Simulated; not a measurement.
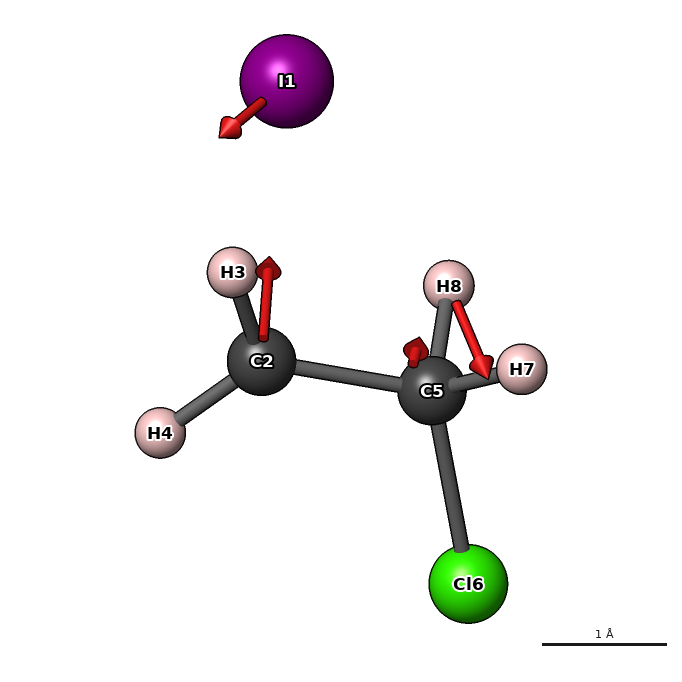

Arrows show the forces on the atoms, 0.7 Å of arrow for 1 eV/Å; forces under a tenth of the largest aren't drawn. Level of theory: PBE0-D4/def2-SVP.

Question: On which atom is the force largest, and how large is it?

Answer: On C2: 1.34 eV/Å.

Question: Along which bond is the force strongest?

Answer: C5–H8, now 1.165 Å: the forces pull its atoms together, so a first step downhill shortens it.

List the force components in the frame of the picture (x right, y up, z towards the viewer), in eV/Å.

```csv
atom,Fx,Fy,Fz
I1,−0.51,−0.42,0.60
C2,0.07,0.96,−0.93
H3,0.00,0.01,0.01
H4,0.00,−0.01,−0.02
C5,0.08,0.32,−0.36
Cl6,0.00,0.02,0.01
H7,−0.01,0.01,0.00
H8,0.37,−0.89,0.67
```

The PBE0-D4/def2-SVP run behind this (8 atoms in its input) took 27 s on 4 threads of Intel Xeon 6975P-C. The host was shared with other jobs. The program was a development build.
